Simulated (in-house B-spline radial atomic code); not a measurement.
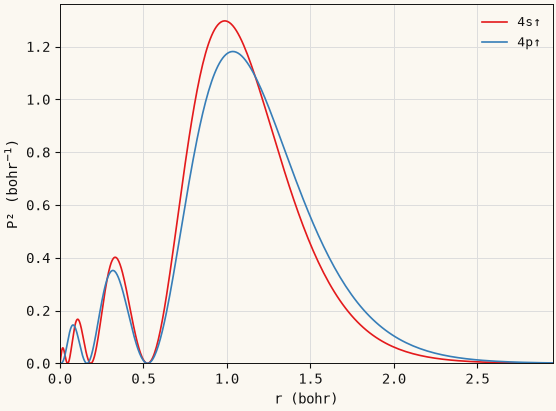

System: the Mo⁷⁺ ion, configuration [Ar] 3d10 4s2 4p5 (high spin). The calculation used an in-house B-spline radial code at this level: non-relativistic LDA (Slater, VWN5), spin-polarised, spherical fractional occupations, point nucleus, basis-set limit.

```
Z = 42
electrons = 35.0
configuration = [Ar] 3d10 4s2 4p5
hamiltonian = nr
method = lda,vwn
spin_polarised = True
```

The run was one of a batch (task.json lists them), launched with:
```bash
python run_scf.py task.json out
```

The plot shows the radial probability densities P² of 4s up and 4p up.

> Describe it and give its main numbers.

4s up: outer maximum at 0.987 bohr, ⟨r⟩ = 1.07 bohr, 3 nodes, eigenvalue −161.1 eV; 4p up: outer maximum at 1.04 bohr, ⟨r⟩ = 1.13 bohr, 2 nodes, eigenvalue −136.2 eV.

Time and hardware: the calculation behind this took 0.15 s of wall time on one thread (processor not recorded).
